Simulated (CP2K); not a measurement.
# PM6 run of NOF (SMILES O=NF)

What is the energy change on altering one bond length of NOF at PM6? 

The results are computed with CP2K 2026.2.

4 further runs of the same task are left out: 2 that didn't finish, 2 set aside as unsound or not needed.

## (1) The system as given

NOF: 3 atoms, total charge 0, spin state singlet. As SMILES, `O=NF`. The shape is that of a PBE0-D4/def2-TZVP optimisation.

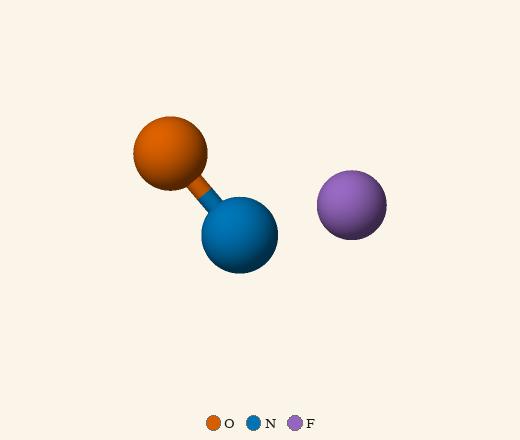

Viewed from a chosen angle; oxygen orange, nitrogen blue, fluorine purple.

## (2) A single-point energy at PM6

The input, qs.inp:

```
&GLOBAL
 PROJECT_NAME qs
 RUN_TYPE ENERGY
 PRINT_LEVEL MEDIUM
&END GLOBAL
&FORCE_EVAL
 METHOD Quickstep
 &DFT
  CHARGE 0
  MULTIPLICITY 1
  &QS
   METHOD PM6
   EPS_DEFAULT 1.0E-10
   &SE
    &COULOMB
     CUTOFF [angstrom] 50
     RC_RANGE [angstrom] 0
    &END COULOMB
    &EXCHANGE
     CUTOFF [angstrom] 50
     RC_RANGE [angstrom] 0
    &END EXCHANGE
   &END SE
  &END QS
  &POISSON
   PERIODIC NONE
   POISSON_SOLVER ANALYTIC
  &END POISSON
  &SCF
   SCF_GUESS ATOMIC
   EPS_SCF 1.0E-07
   MAX_SCF 40
   &OT ON
    MINIMIZER DIIS
    PRECONDITIONER FULL_SINGLE_INVERSE
   &END OT
   &OUTER_SCF
    EPS_SCF 1.0E-07
    MAX_SCF 5
   &END OUTER_SCF
  &END SCF
  &PRINT
   &MOMENTS
    PERIODIC F
    REFERENCE COM
    MAX_MOMENT 1
   &END MOMENTS
   &MO_CUBES
    NLUMO 3
    NHOMO -1
    WRITE_CUBE F
   &END MO_CUBES
   &HIRSHFELD OFF
   &END HIRSHFELD
  &END PRINT
 &END DFT
 &SUBSYS
  &CELL
   ABC [angstrom] 17.9 16.7 17
   PERIODIC NONE
  &END CELL
  &COORD
   O      9.892820     8.712755     9.019695
   N      9.173400     7.987245     8.544865
   F      8.007180     8.709365     7.980305
  &END COORD
 &END SUBSYS
&END FORCE_EVAL
```

Run with:

```console
$ OMP_NUM_THREADS=1 cp2k.psmp -i qs.inp > qs.out 2>&1
```

Output:

```text
CP2K| version string:                                       CP2K version 2026.2
 CP2K| Input file name                                                    qs.inp

 GLOBAL| Basis set file name                                           BASIS_SET
 GLOBAL| Potential file name                                           POTENTIAL
 GLOBAL| Coordinate file name                                      __STD_INPUT__
 GLOBAL| Method name                                                        CP2K
 GLOBAL| Project name                                                         qs
 GLOBAL| Run type                                                         ENERGY
 GLOBAL| FFT library                                                       FFTW3
 GLOBAL| Diagonalization library                                       ScaLAPACK
 GLOBAL| Global print level                                               MEDIUM
 GLOBAL| Total number of message passing processes                             1
 GLOBAL| Number of threads for this process                                    1
 GLOBAL| CPU model name                                                  UNKNOWN

 CELL| Volume [angstrom^3]:                                          5081.810000
 CELL| Vector a [angstrom]:      17.900     0.000     0.000   |a| =    17.900000
 CELL| Vector b [angstrom]:       0.000    16.700     0.000   |b| =    16.700000
 CELL| Vector c [angstrom]:       0.000     0.000    17.000   |c| =    17.000000
 CELL| Angle (b,c), alpha [degree]:                                    90.000000
 CELL| Angle (a,c), beta  [degree]:                                    90.000000
 CELL| Angle (a,b), gamma [degree]:                                    90.000000
 CELL| Numerically orthorhombic:                                             YES
 CELL| Periodicity                                                          NONE

 GENERATE|  Preliminary Number of Bonds generated:                             0
 GENERATE|  Achieved consistency in connectivity generation.

                                   2008 - 2015

 SEMIEMPIRICAL|                             Coulomb Integral cutoff/taper values
 SEMIEMPIRICAL| Cutoff [a.u.]                                             94.486
 SEMIEMPIRICAL| Taper  [a.u.]                                             94.486
 SEMIEMPIRICAL| Range  [a.u.]                                              0.000

 SEMIEMPIRICAL|                            Exchange Integral cutoff/taper values
 SEMIEMPIRICAL| Cutoff [a.u.]                                             94.486
 SEMIEMPIRICAL| Taper  [a.u.]                                             94.486
 SEMIEMPIRICAL| Range  [a.u.]                                              0.000

 ATOMIC KIND INFORMATION

  1. Atomic kind: O                                     Number of atoms:       1

     Orbital Basis Set                                             Oxygen_STO-6G

       Number of orbital shell sets:                                           2
       Number of orbital shells:                                               2
       Number of primitive Cartesian functions:                               12
       Number of Cartesian basis functions:                                    4
       Number of spherical basis functions:                                    4
       Norm type:                                                              2

     AE Potential information for                                         Oxygen
       Gaussian exponent of the core charge distribution:               3.753049
       Electronic configuration (s p d ...):                       2   4   0   0

  2. Atomic kind: N                                     Number of atoms:       1

     Orbital Basis Set                                           Nitrogen_STO-6G

       Number of orbital shell sets:                                           2
       Number of orbital shells:                                               2
       Number of primitive Cartesian functions:                               12
       Number of Cartesian basis functions:                                    4
       Number of spherical basis functions:                                    4
       Norm type:                                                              2

     AE Potential information for                                       Nitrogen
       Gaussian exponent of the core charge distribution:               3.555556
       Electronic configuration (s p d ...):                       2   3   0   0

  3. Atomic kind: F                                     Number of atoms:       1

     Orbital Basis Set                                           Fluorine_STO-6G

       Number of orbital shell sets:                                           2
       Number of orbital shells:                                               2
       Number of primitive Cartesian functions:                               12
       Number of Cartesian basis functions:                                    4
       Number of spherical basis functions:                                    4
       Norm type:                                                              2

     AE Potential information for                                       Fluorine
       Gaussian exponent of the core charge distribution:               3.858025
       Electronic configuration (s p d ...):                       2   5   0   0

 MOLECULE KIND INFORMATION

 All atoms are their own molecule, skipping detailed information

 TOTAL NUMBERS AND MAXIMUM NUMBERS

  Total number of            - Atomic kinds:                                   3
                             - Atoms:                                          3
                             - Shell sets:                                     6
                             - Shells:                                         6
                             - Primitive Cartesian functions:                 36
                             - Cartesian basis functions:                     12
                             - Spherical basis functions:                     12

  Maximum angular momentum of the orbital basis functions:                     1

 MODULE QUICKSTEP: ATOMIC COORDINATES IN ANGSTROM

   Atom Kind Element         X             Y             Z       Z(eff)     Mass
      1    1 O     8      9.892820      8.712755      9.019695   6.0000  15.9994
      2    2 N     7      9.173400      7.987245      8.544865   5.0000  14.0067
      3    3 F     9      8.007180      8.709365      7.980305   7.0000  18.9984

 SCF PARAMETERS         Density guess:                                    ATOMIC
                        --------------------------------------------------------
                        max_scf:                                              40
                        max_scf_history:                                       0
                        max_diis:                                              4
                        --------------------------------------------------------
                        eps_scf:                                        1.00E-07
                        eps_scf_history:                                0.00E+00
                        eps_diis:                                       0.00E+00
                        eps_eigval:                                     1.00E-05
                        --------------------------------------------------------
                        level_shift [a.u.]:                             0.000000
                        --------------------------------------------------------
                        Outer loop SCF in use
                        No variables optimised in outer loop
                        eps_scf                                         1.00E-07
                        max_scf                                                5
                        No outer loop optimization
                        step_size                                       5.00E-01

 PW_GRID| Information for grid number                                          1
 PW_GRID| Cutoff [a.u.]                                                      1.0
 PW_GRID| spherical cutoff:                                                   NO
 PW_GRID|   Bounds   1             -7       7                Points:          15
 PW_GRID|   Bounds   2             -7       7                Points:          15
 PW_GRID|   Bounds   3             -7       7                Points:          15
 PW_GRID| Volume element (a.u.^3)   10.16         Volume (a.u.^3)     34293.7542
 PW_GRID| Grid span                                                    FULLSPACE

 POISSON| Solver                                                        ANALYTIC
 POISSON| Periodicity                                                       NONE

 Extrapolation method: initial_guess

 Number of electrons:                                                         18
 Number of occupied orbitals:                                                  9
 Number of molecular orbitals:                                                 9

 Number of orbital functions:                                                 12
 Number of independent orbital functions:                                     12

 SCF WAVEFUNCTION OPTIMIZATION

  ----------------------------------- OT ---------------------------------------
  Minimizer      : DIIS                : direct inversion
                                         in the iterative subspace
                                         using   7 DIIS vectors
                                         safer DIIS on
  Preconditioner : FULL_SINGLE_INVERSE : inversion of
                                         H + eS - 2*(Sc)(c^T*H*c+const)(Sc)^T
  Precond_solver : DEFAULT
  stepsize       :    0.08000000                  energy_gap     :    0.08000000
  eps_taylor     :   0.10000E-15                  max_taylor     :             4
  ----------------------------------- OT ---------------------------------------

  Step     Update method      Time    Convergence         Total energy    Change
  ------------------------------------------------------------------------------
     1 OT DIIS     0.80E-01    0.0     0.49024459       -32.4095321085 -3.24E+01
     2 OT DIIS     0.80E-01    0.0     0.42514361       -33.3066466015 -8.97E-01
     3 OT DIIS     0.80E-01    0.0     0.23306461       -33.7800534759 -4.73E-01
     4 OT DIIS     0.80E-01    0.0     0.13536074       -34.0111980539 -2.31E-01
     5 OT DIIS     0.80E-01    0.0     0.08410835       -34.1383579727 -1.27E-01
     6 OT DIIS     0.80E-01    0.0     0.07888360       -34.1686656536 -3.03E-02
     7 OT DIIS     0.80E-01    0.0     0.03308445       -34.2287092548 -6.00E-02
     8 OT DIIS     0.80E-01    0.0     0.03129205       -34.2317863205 -3.08E-03
     9 OT DIIS     0.80E-01    0.0     0.02465681       -34.2396102593 -7.82E-03
    10 OT SD       0.80E-01    0.0     0.02527470       -34.2484212199 -8.81E-03
    11 OT SD       0.80E-01    0.0     0.02715904       -34.2540388839 -5.62E-03
    12 OT SD       0.80E-01    0.0     0.02992836       -34.2606261585 -6.59E-03
    13 OT SD       0.80E-01    0.0     0.03323590       -34.2686246697 -8.00E-03
    14 OT SD       0.80E-01    0.0     0.03688845       -34.2784135652 -9.79E-03
    15 OT SD       0.80E-01    0.0     0.04060009       -34.2903012118 -1.19E-02
    16 OT SD       0.80E-01    0.0     0.04408843       -34.3043881352 -1.41E-02
    17 OT SD       0.80E-01    0.0     0.04698294       -34.3205795077 -1.62E-02
    18 OT SD       0.80E-01    0.0     0.04900560       -34.3383634404 -1.78E-02
    19 OT SD       0.80E-01    0.0     0.04989904       -34.3570895421 -1.87E-02
    20 OT SD       0.80E-01    0.0     0.04964674       -34.3757597292 -1.87E-02
    21 OT SD       0.80E-01    0.0     0.04830866       -34.3936328783 -1.79E-02
    22 OT SD       0.80E-01    0.0     0.04616176       -34.4099102748 -1.63E-02
    23 OT SD       0.80E-01    0.0     0.04343423       -34.4243307893 -1.44E-02
    24 OT DIIS     0.80E-01    0.0     0.04043159       -34.4366447618 -1.23E-02
    25 OT SD       0.80E-01    0.0     0.08939691       -34.4133811661  2.33E-02
    26 OT SD       0.80E-01    0.0     0.05112477       -34.4495010350 -3.61E-02
    27 OT DIIS     0.80E-01    0.0     0.03890092       -34.4620176778 -1.25E-02
    28 OT DIIS     0.80E-01    0.0     0.11593941       -34.4104024575  5.16E-02
    29 OT DIIS     0.80E-01    0.0     0.01316437       -34.4867774904 -7.64E-02
    30 OT DIIS     0.80E-01    0.0     0.01269971       -34.4882285331 -1.45E-03
    31 OT DIIS     0.80E-01    0.0     0.00445935       -34.4919649152 -3.74E-03
    32 OT DIIS     0.80E-01    0.0     0.00309046       -34.4923877434 -4.23E-04
    33 OT DIIS     0.80E-01    0.0     0.00262210       -34.4925805519 -1.93E-04
    34 OT DIIS     0.80E-01    0.0     0.00222415       -34.4926700532 -8.95E-05
    35 OT DIIS     0.80E-01    0.0     0.00190351       -34.4927801813 -1.10E-04
    36 OT DIIS     0.80E-01    0.0     0.00160626       -34.4929044439 -1.24E-04
    37 OT DIIS     0.80E-01    0.0     0.00124111       -34.4929977316 -9.33E-05
    38 OT DIIS     0.80E-01    0.0     0.00097295       -34.4930666047 -6.89E-05
    39 OT DIIS     0.80E-01    0.0     0.00081241       -34.4930976774 -3.11E-05
    40 OT DIIS     0.80E-01    0.0     0.00061552       -34.4931207676 -2.31E-05

  Leaving inner SCF loop after reaching    40 steps.

  Core-core repulsion energy [eV]:                            794.28168647112363
  Core Hamiltonian energy [eV]:                             -1555.43463130468967
  Two-electron integral energy [eV]:                         -354.90520956980339
  Electronic energy [eV]:                                   -1732.88723608959140

  Total energy [eV]:                                         -938.60554961846788

  Atomic reference energy [eV]:                               938.53826023476074
  Heat of formation [kcal/mol]:                                -1.55173017450007

  outer SCF iter =    1 RMS gradient =   0.62E-03 energy =        -34.4931207676

  ----------------------------------- OT ---------------------------------------
  Minimizer      : DIIS                : direct inversion
                                         in the iterative subspace
                                         using   7 DIIS vectors
                                         safer DIIS on
  Preconditioner : FULL_SINGLE_INVERSE : inversion of
                                         H + eS - 2*(Sc)(c^T*H*c+const)(Sc)^T
  Precond_solver : DEFAULT
  stepsize       :    0.08000000                  energy_gap     :    0.08000000
  eps_taylor     :   0.10000E-15                  max_taylor     :             4
  ----------------------------------- OT ---------------------------------------

  Step     Update method      Time    Convergence         Total energy    Change
  ------------------------------------------------------------------------------
     1 OT DIIS     0.80E-01    0.0     0.00095765       -34.4931298886 -9.12E-06
     2 OT DIIS     0.80E-01    0.0     0.00070227       -34.4931366845 -6.80E-06
     3 OT DIIS     0.80E-01    0.0     0.00034342       -34.4931446152 -7.93E-06
     4 OT DIIS     0.80E-01    0.0     0.00014242       -34.4931471199 -2.50E-06
     5 OT DIIS     0.80E-01    0.0     0.00007821       -34.4931475619 -4.42E-07
     6 OT DIIS     0.80E-01    0.0     0.00004818       -34.4931477261 -1.64E-07
     7 OT DIIS     0.80E-01    0.0     0.00002129       -34.4931478123 -8.62E-08
     8 OT DIIS     0.80E-01    0.0     0.00001249       -34.4931478252 -1.29E-08
     9 OT DIIS     0.80E-01    0.0     0.00000928       -34.4931478283 -3.15E-09
    10 OT DIIS     0.80E-01    0.0     0.00000629       -34.4931478309 -2.54E-09
    11 OT DIIS     0.80E-01    0.0     0.00000502       -34.4931478318 -8.69E-10
    12 OT DIIS     0.80E-01    0.0     0.00000232       -34.4931478329 -1.15E-09
    13 OT DIIS     0.80E-01    0.0     0.00000169       -34.4931478330 -1.18E-10
    14 OT DIIS     0.80E-01    0.0     0.00000107       -34.4931478331 -6.20E-11
    15 OT DIIS     0.80E-01    0.0     0.00000034       -34.4931478331 -3.78E-11
    16 OT DIIS     0.80E-01    0.0     0.00000025       -34.4931478331 -1.51E-12
    17 OT DIIS     0.80E-01    0.0     0.00000016       -34.4931478331 -1.07E-12
    18 OT DIIS     0.80E-01    0.0     0.00000011       -34.4931478331 -4.26E-13
    19 OT DIIS     0.80E-01    0.0     0.00000009       -34.4931478331 -1.56E-13

  *** SCF run converged in    19 steps ***

  Core-core repulsion energy [eV]:                            794.28168647112363
  Core Hamiltonian energy [eV]:                             -1555.59548964915371
  Two-electron integral energy [eV]:                         -354.58496586005555
  Electronic energy [eV]:                                   -1732.88797257918145

  Total energy [eV]:                                         -938.60628610805770

  Atomic reference energy [eV]:                               938.53826023476074
  Heat of formation [kcal/mol]:                                -1.56871402926077

  outer SCF iter =    2 RMS gradient =   0.88E-07 energy =        -34.4931478331
  outer SCF loop converged in   2 iterations or   59 steps

 POPULATION ANALYSIS

  # Atom   Element   Kind        Atomic population                    Net charge
       1      O         1                 6.058425                     -0.058425
       2      N         2                 4.666534                      0.333466
       3      F         3                 7.275041                     -0.275041
 # Total charge                          18.000000                     -0.000000

 SE_DIPOLE| Dipole type                                             non-periodic
 SE_DIPOLE| Moment [a.u.]          -0.58409928       0.08496891      -0.31266555
 SE_DIPOLE| Moment [Debye]         -1.48463214       0.21596941      -0.79471649
 SE_DIPOLE| Derivative [a.u.]       0.00000000       0.00000000       0.00000000

 *** WARNING in qs_scf_post_se.F:140 :: Printing of MO cube files not ***
 *** implemented for Semi-Empirical method.                           ***

 ENERGY| Total FORCE_EVAL ( QS ) energy [hartree]            -34.493147833123174

 MEMORY| Estimated peak process memory [MiB]                                 139

 -------------------------------------------------------------------------------
 ----                             MULTIGRID INFO                            ----
 -------------------------------------------------------------------------------
 total grid count     :          1332              cutoff [a.u.]            1.00

 -------------------------------------------------------------------------------
 -                                                                             -
 -                                T I M I N G                                  -
 -                                                                             -
 -------------------------------------------------------------------------------
 SUBROUTINE                       CALLS  ASD         SELF TIME        TOTAL TIME
                                MAXIMUM       AVERAGE  MAXIMUM  AVERAGE  MAXIMUM
 CP2K                                 1  1.0    0.002    0.002    0.309    0.309
 qs_energies                          1  2.0    0.000    0.000    0.303    0.303
 scf_env_do_scf                       1  3.0    0.000    0.000    0.301    0.301
 scf_env_do_scf_inner_loop           59  4.0    0.002    0.002    0.294    0.294
 qs_scf_new_mos                      59  5.0    0.000    0.000    0.269    0.269
 qs_scf_loop_do_ot                   59  6.0    0.000    0.000    0.269    0.269
 ot_scf_mini                         59  7.0    0.000    0.000    0.256    0.256
 dbcsr_multiply_generic            1175 10.2    0.015    0.015    0.233    0.233
 ot_mini                             59  8.0    0.000    0.000    0.180    0.180
 qs_ot_get_derivative                59  9.0    0.000    0.000    0.150    0.150
 make_m2s                          2350 11.2    0.007    0.007    0.098    0.098
 qs_ot_get_derivative_diag           39 10.0    0.000    0.000    0.082    0.082
 multiply_cannon                   1175 11.2    0.039    0.039    0.063    0.063
 qs_ot_get_p                         61  7.9    0.000    0.000    0.053    0.053
 make_images                       2350 12.2    0.019    0.019    0.052    0.052
 -------------------------------------------------------------------------------

 -------------------------------------------------------------------------------
```

Wall time 0.5 s (1 thread of Arm Neoverse V2, shared host).

(Continued in part 2 of 2.)
